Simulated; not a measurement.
Molecular dynamics, with input and output: Ge2H5BrOF2 (part 1 of 3)

The run: molecular dynamics of Ge2H5BrOF2. Method and program: RKS PBE/def2-SVP.

It belongs to a series of runs on one base structure; here: dynamics from the highest image of the converged band. Figures and captions count atoms from 1; the log counts them from 0 in places.

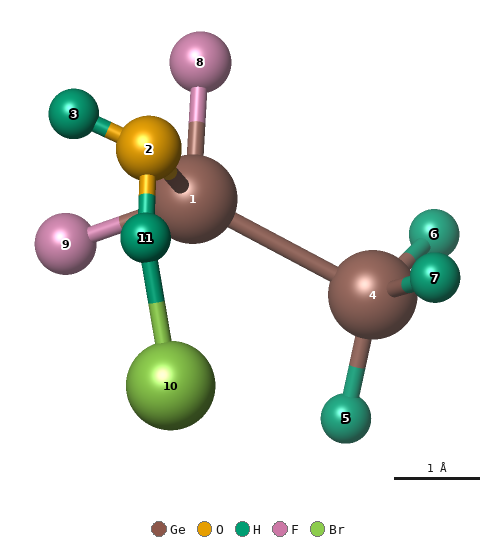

**Figure 1.** The input geometry (ball-and-stick view, seen at a tilt; atoms are numbered from 1 in the order of the input). Sticks mark near contacts.

The input
```yaml
crystal:
  periodic: [false, false, false]
  atoms:
    - { symbol: Ge, position_ang: [0.148783, -0.123973, -0.01397] }
    - { symbol: O, position_ang: [-0.075936, -0.10707, 1.907798] }
    - { symbol: H, position_ang: [-1.018731, -0.215445, 2.161766] }
    - { symbol: Ge, position_ang: [2.400641, 0.049762, -0.934236] }
    - { symbol: H, position_ang: [2.73022, -1.319313, -1.552165] }
    - { symbol: H, position_ang: [2.348331, 1.182497, -1.994283] }
    - { symbol: H, position_ang: [3.298719, 0.43618, 0.256231] }
    - { symbol: F, position_ang: [-0.72201, 1.38559, -0.260449] }
    - { symbol: F, position_ang: [-1.062682, -1.266175, -0.537904] }
    - { symbol: Br, position_ang: [1.5568, -2.403729, 1.483922] }
    - { symbol: H, position_ang: [0.516365, -1.082923, 2.080589] }
basis:
  gaussian: { orbitals: def2-SVP }
hamiltonian:
  xc: pbe
md:
  timestep: 0.5
  n_steps: 200
  ensemble: nve
  temperature: 300.0
  initial_velocities: maxwell_boltzmann
  seed: 2892
```

Run on 4 threads of Arm Neoverse V1, 24 GiB of memory available, shared host.

Launched with:
```bash
dft run input.yaml --threads 4 --pin off --max-ram 5120MiB --backend cpu --events-out ev --progress --plain --runs-dir out
```

Output
```
Engine: dft, aarch64-unknown-linux-gnu
Functional definition: PBE
  parameter kappa = 0.804
  parameter beta = 0.06672455060314922
  exchange = pbe_x(kappa = kappa, mu = beta*pi^2/3)
  correlation = pbe_c(beta = beta)
1776 factors; their error is unknown
mean field evaluation 1: about -190576.9313 eV, gradient 7.0e1 eV
mean field evaluation 2: about -190546.8154 eV, gradient 1.5e2 eV
mean field evaluation 4: about -190584.3433 eV, gradient 7.4e0 eV
mean field evaluation 8: about -190584.4514 eV, gradient 2.4e-1 eV
mean field evaluation 16: about -190584.3093 eV, gradient 4.5e-4 eV
mean field -190584.30931139 eV, -7003.8441845088 hartree, gradient 5.0e-5 eV, S^2 0.000000; 0 other end points of the search recorded, 0 dependent functions left out
the calculation of the forces begins
reference -190584.30935045 eV, -7003.8441859444 hartree; 65, 65 occupied and 98, 98 virtual orbitals, 1776 factors
md step     0: t =     0.00 fs  T =   300.0 K  F+E_penalty+E_count = -190584.30931139 eV  E_kin = 0.349002 eV  conserved = -190583.96030939 eV  (29 SCF iters)
these checks for a lower state are left out or cut short: starts, cluster_reference, orbital_swaps, neighbouring_geometries, increment
1776 factors; their error is unknown
mean field -190584.30717803 eV, -7003.8441061094 hartree, gradient 1.9e-5 eV, S^2 0.000000; 0 other end points of the search recorded, 0 dependent functions left out
the calculation of the forces begins
reference -190584.30721706 eV, -7003.8441075437 hartree; 65, 65 occupied and 98, 98 virtual orbitals, 1776 factors
md step     1: t =     0.50 fs  T =   298.2 K  F+E_penalty+E_count = -190584.30717803 eV  E_kin = 0.346893 eV  conserved = -190583.96028536 eV  (30 SCF iters)
[... from here on the SCF iterations and repeated set-up lines of each step are left out, up to the last step ...]
md step     2: t =     1.00 fs  T =   293.1 K  F+E_penalty+E_count = -190584.30119867 eV  E_kin = 0.340974 eV  conserved = -190583.96022450 eV  (30 SCF iters)
md step     3: t =     1.50 fs  T =   285.5 K  F+E_penalty+E_count = -190584.29232195 eV  E_kin = 0.332175 eV  conserved = -190583.96014728 eV  (30 SCF iters)
md step     4: t =     2.00 fs  T =   276.5 K  F+E_penalty+E_count = -190584.28175771 eV  E_kin = 0.321683 eV  conserved = -190583.96007505 eV  (30 SCF iters)
md step     5: t =     2.50 fs  T =   267.0 K  F+E_penalty+E_count = -190584.27063141 eV  E_kin = 0.310606 eV  conserved = -190583.96002575 eV  (30 SCF iters)
md step     6: t =     3.00 fs  T =   257.6 K  F+E_penalty+E_count = -190584.25971311 eV  E_kin = 0.299706 eV  conserved = -190583.96000678 eV  (30 SCF iters)
md step     7: t =     3.50 fs  T =   248.7 K  F+E_penalty+E_count = -190584.24929899 eV  E_kin = 0.289284 eV  conserved = -190583.96001474 eV  (30 SCF iters)
md step     8: t =     4.00 fs  T =   240.0 K  F+E_penalty+E_count = -190584.23926396 eV  E_kin = 0.279227 eV  conserved = -190583.96003689 eV  (30 SCF iters)
md step     9: t =     4.50 fs  T =   231.4 K  F+E_penalty+E_count = -190584.22926489 eV  E_kin = 0.269210 eV  conserved = -190583.96005497 eV  (30 SCF iters)
md step    10: t =     5.00 fs  T =   222.6 K  F+E_penalty+E_count = -190584.21902684 eV  E_kin = 0.258975 eV  conserved = -190583.96005234 eV  (30 SCF iters)
md step    11: t =     5.50 fs  T =   213.7 K  F+E_penalty+E_count = -190584.20859790 eV  E_kin = 0.248575 eV  conserved = -190583.96002280 eV  (30 SCF iters)
md step    12: t =     6.00 fs  T =   205.0 K  F+E_penalty+E_count = -190584.19844104 eV  E_kin = 0.238466 eV  conserved = -190583.95997541 eV  (30 SCF iters)
md step    13: t =     6.50 fs  T =   197.2 K  F+E_penalty+E_count = -190584.18928625 eV  E_kin = 0.229354 eV  conserved = -190583.95993267 eV  (30 SCF iters)
md step    14: t =     7.00 fs  T =   190.7 K  F+E_penalty+E_count = -190584.18178565 eV  E_kin = 0.221867 eV  conserved = -190583.95991842 eV  (29 SCF iters)
md step    15: t =     7.50 fs  T =   185.9 K  F+E_penalty+E_count = -190584.17615447 eV  E_kin = 0.216212 eV  conserved = -190583.95994238 eV  (30 SCF iters)
md step    16: t =     8.00 fs  T =   182.3 K  F+E_penalty+E_count = -190584.17202185 eV  E_kin = 0.212028 eV  conserved = -190583.95999404 eV  (30 SCF iters)
md step    17: t =     8.50 fs  T =   179.3 K  F+E_penalty+E_count = -190584.16859218 eV  E_kin = 0.208544 eV  conserved = -190583.96004806 eV  (30 SCF iters)
md step    18: t =     9.00 fs  T =   176.2 K  F+E_penalty+E_count = -190584.16502771 eV  E_kin = 0.204948 eV  conserved = -190583.96007960 eV  (30 SCF iters)
md step    19: t =     9.50 fs  T =   172.6 K  F+E_penalty+E_count = -190584.16083019 eV  E_kin = 0.200753 eV  conserved = -190583.96007735 eV  (30 SCF iters)
md step    20: t =    10.00 fs  T =   168.5 K  F+E_penalty+E_count = -190584.15602686 eV  E_kin = 0.195981 eV  conserved = -190583.96004537 eV  (30 SCF iters)
md step    21: t =    10.50 fs  T =   164.3 K  F+E_penalty+E_count = -190584.15110645 eV  E_kin = 0.191106 eV  conserved = -190583.96000028 eV  (30 SCF iters)
md step    22: t =    11.00 fs  T =   160.6 K  F+E_penalty+E_count = -190584.14676678 eV  E_kin = 0.186805 eV  conserved = -190583.95996201 eV  (30 SCF iters)
md step    23: t =    11.50 fs  T =   157.9 K  F+E_penalty+E_count = -190584.14360450 eV  E_kin = 0.183659 eV  conserved = -190583.95994598 eV  (30 SCF iters)
md step    24: t =    12.00 fs  T =   156.4 K  F+E_penalty+E_count = -190584.14186589 eV  E_kin = 0.181906 eV  conserved = -190583.95995991 eV  (30 SCF iters)
md step    25: t =    12.50 fs  T =   155.9 K  F+E_penalty+E_count = -190584.14133052 eV  E_kin = 0.181330 eV  conserved = -190583.96000057 eV  (30 SCF iters)
md step    26: t =    13.00 fs  T =   155.9 K  F+E_penalty+E_count = -190584.14136324 eV  E_kin = 0.181309 eV  conserved = -190583.96005452 eV  (30 SCF iters)
md step    27: t =    13.50 fs  T =   155.6 K  F+E_penalty+E_count = -190584.14112249 eV  E_kin = 0.181020 eV  conserved = -190583.96010239 eV  (30 SCF iters)
md step    28: t =    14.00 fs  T =   154.5 K  F+E_penalty+E_count = -190584.13986679 eV  E_kin = 0.179742 eV  conserved = -190583.96012469 eV  (30 SCF iters)
md step    29: t =    14.50 fs  T =   152.3 K  F+E_penalty+E_count = -190584.13725942 eV  E_kin = 0.177149 eV  conserved = -190583.96010999 eV  (30 SCF iters)
md step    30: t =    15.00 fs  T =   149.1 K  F+E_penalty+E_count = -190584.13354069 eV  E_kin = 0.173479 eV  conserved = -190583.96006210 eV  (30 SCF iters)
md step    31: t =    15.50 fs  T =   145.7 K  F+E_penalty+E_count = -190584.12946144 eV  E_kin = 0.169461 eV  conserved = -190583.96000091 eV  (30 SCF iters)
md step    32: t =    16.00 fs  T =   142.7 K  F+E_penalty+E_count = -190584.12597283 eV  E_kin = 0.166019 eV  conserved = -190583.95995397 eV  (30 SCF iters)
md step    33: t =    16.50 fs  T =   140.9 K  F+E_penalty+E_count = -190584.12380943 eV  E_kin = 0.163869 eV  conserved = -190583.95993998 eV  (30 SCF iters)
md step    34: t =    17.00 fs  T =   140.3 K  F+E_penalty+E_count = -190584.12319815 eV  E_kin = 0.163239 eV  conserved = -190583.95995930 eV  (30 SCF iters)
md step    35: t =    17.50 fs  T =   140.9 K  F+E_penalty+E_count = -190584.12385503 eV  E_kin = 0.163861 eV  conserved = -190583.95999377 eV  (30 SCF iters)
md step    36: t =    18.00 fs  T =   142.0 K  F+E_penalty+E_count = -190584.12525965 eV  E_kin = 0.165240 eV  conserved = -190583.96001962 eV  (30 SCF iters)
md step    37: t =    18.50 fs  T =   143.6 K  F+E_penalty+E_count = -190584.12701920 eV  E_kin = 0.166998 eV  conserved = -190583.96002138 eV  (31 SCF iters)
md step    38: t =    19.00 fs  T =   145.4 K  F+E_penalty+E_count = -190584.12910720 eV  E_kin = 0.169108 eV  conserved = -190583.95999946 eV  (30 SCF iters)
md step    39: t =    19.50 fs  T =   147.8 K  F+E_penalty+E_count = -190584.13186394 eV  E_kin = 0.171896 eV  conserved = -190583.95996780 eV  (31 SCF iters)
md step    40: t =    20.00 fs  T =   151.2 K  F+E_penalty+E_count = -190584.13578815 eV  E_kin = 0.175843 eV  conserved = -190583.95994560 eV  (30 SCF iters)
md step    41: t =    20.50 fs  T =   155.8 K  F+E_penalty+E_count = -190584.14123761 eV  E_kin = 0.181288 eV  conserved = -190583.95994931 eV  (30 SCF iters)
md step    42: t =    21.00 fs  T =   161.8 K  F+E_penalty+E_count = -190584.14816621 eV  E_kin = 0.188178 eV  conserved = -190583.95998798 eV  (30 SCF iters)
md step    43: t =    21.50 fs  T =   168.4 K  F+E_penalty+E_count = -190584.15598557 eV  E_kin = 0.195928 eV  conserved = -190583.96005799 eV  (30 SCF iters)
md step    44: t =    22.00 fs  T =   174.9 K  F+E_penalty+E_count = -190584.16360835 eV  E_kin = 0.203460 eV  conserved = -190583.96014801 eV  (30 SCF iters)
md step    45: t =    22.50 fs  T =   180.0 K  F+E_penalty+E_count = -190584.16965669 eV  E_kin = 0.209422 eV  conserved = -190583.96023480 eV  (30 SCF iters)
md step    46: t =    23.00 fs  T =   182.7 K  F+E_penalty+E_count = -190584.17281788 eV  E_kin = 0.212525 eV  conserved = -190583.96029287 eV  (30 SCF iters)
md step    47: t =    23.50 fs  T =   182.2 K  F+E_penalty+E_count = -190584.17224100 eV  E_kin = 0.211939 eV  conserved = -190583.96030169 eV  (30 SCF iters)
md step    48: t =    24.00 fs  T =   178.4 K  F+E_penalty+E_count = -190584.16784861 eV  E_kin = 0.207594 eV  conserved = -190583.96025482 eV  (30 SCF iters)
md step    49: t =    24.50 fs  T =   172.1 K  F+E_penalty+E_count = -190584.16042357 eV  E_kin = 0.200258 eV  conserved = -190583.96016569 eV  (30 SCF iters)
md step    50: t =    25.00 fs  T =   164.5 K  F+E_penalty+E_count = -190584.15139618 eV  E_kin = 0.191333 eV  conserved = -190583.96006277 eV  (30 SCF iters)
md step    51: t =    25.50 fs  T =   156.8 K  F+E_penalty+E_count = -190584.14239969 eV  E_kin = 0.182422 eV  conserved = -190583.95997772 eV  (30 SCF iters)
md step    52: t =    26.00 fs  T =   150.3 K  F+E_penalty+E_count = -190584.13478680 eV  E_kin = 0.174857 eV  conserved = -190583.95993028 eV  (30 SCF iters)
md step    53: t =    26.50 fs  T =   145.6 K  F+E_penalty+E_count = -190584.12932776 eV  E_kin = 0.169407 eV  conserved = -190583.95992102 eV  (30 SCF iters)
md step    54: t =    27.00 fs  T =   142.9 K  F+E_penalty+E_count = -190584.12619287 eV  E_kin = 0.166256 eV  conserved = -190583.95993717 eV  (29 SCF iters)
md step    55: t =    27.50 fs  T =   142.0 K  F+E_penalty+E_count = -190584.12514859 eV  E_kin = 0.165186 eV  conserved = -190583.95996294 eV  (30 SCF iters)
md step    56: t =    28.00 fs  T =   142.5 K  F+E_penalty+E_count = -190584.12580748 eV  E_kin = 0.165822 eV  conserved = -190583.95998563 eV  (30 SCF iters)
md step    57: t =    28.50 fs  T =   144.2 K  F+E_penalty+E_count = -190584.12780787 eV  E_kin = 0.167805 eV  conserved = -190583.96000314 eV  (30 SCF iters)
md step    58: t =    29.00 fs  T =   146.9 K  F+E_penalty+E_count = -190584.13085925 eV  E_kin = 0.170841 eV  conserved = -190583.96001801 eV  (30 SCF iters)
md step    59: t =    29.50 fs  T =   150.1 K  F+E_penalty+E_count = -190584.13469355 eV  E_kin = 0.174657 eV  conserved = -190583.96003609 eV  (30 SCF iters)
md step    60: t =    30.00 fs  T =   153.8 K  F+E_penalty+E_count = -190584.13897065 eV  E_kin = 0.178908 eV  conserved = -190583.96006243 eV  (29 SCF iters)
md step    61: t =    30.50 fs  T =   157.4 K  F+E_penalty+E_count = -190584.14320266 eV  E_kin = 0.183105 eV  conserved = -190583.96009744 eV  (30 SCF iters)
md step    62: t =    31.00 fs  T =   160.4 K  F+E_penalty+E_count = -190584.14675118 eV  E_kin = 0.186615 eV  conserved = -190583.96013659 eV  (30 SCF iters)
md step    63: t =    31.50 fs  T =   162.3 K  F+E_penalty+E_count = -190584.14891995 eV  E_kin = 0.188753 eV  conserved = -190583.96016736 eV  (30 SCF iters)
md step    64: t =    32.00 fs  T =   162.4 K  F+E_penalty+E_count = -190584.14914961 eV  E_kin = 0.188972 eV  conserved = -190583.96017755 eV  (30 SCF iters)
md step    65: t =    32.50 fs  T =   160.8 K  F+E_penalty+E_count = -190584.14723772 eV  E_kin = 0.187083 eV  conserved = -190583.96015449 eV  (31 SCF iters)
md step    66: t =    33.00 fs  T =   157.7 K  F+E_penalty+E_count = -190584.14350895 eV  E_kin = 0.183410 eV  conserved = -190583.96009916 eV  (31 SCF iters)
md step    67: t =    33.50 fs  T =   153.7 K  F+E_penalty+E_count = -190584.13879983 eV  E_kin = 0.178773 eV  conserved = -190583.96002673 eV  (31 SCF iters)
md step    68: t =    34.00 fs  T =   149.8 K  F+E_penalty+E_count = -190584.13421808 eV  E_kin = 0.174255 eV  conserved = -190583.95996270 eV  (31 SCF iters)
md step    69: t =    34.50 fs  T =   146.8 K  F+E_penalty+E_count = -190584.13074477 eV  E_kin = 0.170814 eV  conserved = -190583.95993099 eV  (30 SCF iters)
md step    70: t =    35.00 fs  T =   145.2 K  F+E_penalty+E_count = -190584.12886760 eV  E_kin = 0.168928 eV  conserved = -190583.95994000 eV  (31 SCF iters)
md step    71: t =    35.50 fs  T =   144.8 K  F+E_penalty+E_count = -190584.12844887 eV  E_kin = 0.168471 eV  conserved = -190583.95997765 eV  (31 SCF iters)
md step    72: t =    36.00 fs  T =   145.2 K  F+E_penalty+E_count = -190584.12890109 eV  E_kin = 0.168880 eV  conserved = -190583.96002097 eV  (31 SCF iters)
md step    73: t =    36.50 fs  T =   145.7 K  F+E_penalty+E_count = -190584.12954995 eV  E_kin = 0.169503 eV  conserved = -190583.96004694 eV  (31 SCF iters)
md step    74: t =    37.00 fs  T =   146.1 K  F+E_penalty+E_count = -190584.12998347 eV  E_kin = 0.169938 eV  conserved = -190583.96004591 eV  (30 SCF iters)
md step    75: t =    37.50 fs  T =   146.3 K  F+E_penalty+E_count = -190584.13021026 eV  E_kin = 0.170188 eV  conserved = -190583.96002224 eV  (31 SCF iters)
md step    76: t =    38.00 fs  T =   146.7 K  F+E_penalty+E_count = -190584.13059541 eV  E_kin = 0.170605 eV  conserved = -190583.95999069 eV  (31 SCF iters)
md step    77: t =    38.50 fs  T =   147.6 K  F+E_penalty+E_count = -190584.13164011 eV  E_kin = 0.171674 eV  conserved = -190583.95996629 eV  (31 SCF iters)
md step    78: t =    39.00 fs  T =   149.4 K  F+E_penalty+E_count = -190584.13373213 eV  E_kin = 0.173771 eV  conserved = -190583.95996137 eV  (31 SCF iters)
md step    79: t =    39.50 fs  T =   152.1 K  F+E_penalty+E_count = -190584.13695652 eV  E_kin = 0.176977 eV  conserved = -190583.95997959 eV  (31 SCF iters)
md step    80: t =    40.00 fs  T =   155.6 K  F+E_penalty+E_count = -190584.14103487 eV  E_kin = 0.181019 eV  conserved = -190583.96001605 eV  (31 SCF iters)
md step    81: t =    40.50 fs  T =   159.3 K  F+E_penalty+E_count = -190584.14540312 eV  E_kin = 0.185345 eV  conserved = -190583.96005856 eV  (31 SCF iters)
md step    82: t =    41.00 fs  T =   162.7 K  F+E_penalty+E_count = -190584.14940196 eV  E_kin = 0.189309 eV  conserved = -190583.96009246 eV  (31 SCF iters)
md step    83: t =    41.50 fs  T =   165.4 K  F+E_penalty+E_count = -190584.15250865 eV  E_kin = 0.192402 eV  conserved = -190583.96010636 eV  (31 SCF iters)
md step    84: t =    42.00 fs  T =   167.1 K  F+E_penalty+E_count = -190584.15451196 eV  E_kin = 0.194413 eV  conserved = -190583.96009895 eV  (31 SCF iters)
md step    85: t =    42.50 fs  T =   168.0 K  F+E_penalty+E_count = -190584.15552994 eV  E_kin = 0.195449 eV  conserved = -190583.96008126 eV  (30 SCF iters)
md step    86: t =    43.00 fs  T =   168.3 K  F+E_penalty+E_count = -190584.15583555 eV  E_kin = 0.195761 eV  conserved = -190583.96007444 eV  (30 SCF iters)
md step    87: t =    43.50 fs  T =   168.0 K  F+E_penalty+E_count = -190584.15555569 eV  E_kin = 0.195461 eV  conserved = -190583.96009440 eV  (30 SCF iters)
md step    88: t =    44.00 fs  T =   167.0 K  F+E_penalty+E_count = -190584.15443143 eV  E_kin = 0.194290 eV  conserved = -190583.96014187 eV  (30 SCF iters)
```

Cost: the PBE/def2-SVP dynamics run behind this (11 atoms in its input) took 8.6 min on 4 threads of Arm Neoverse V1. The machine was shared, and the program was a development build.
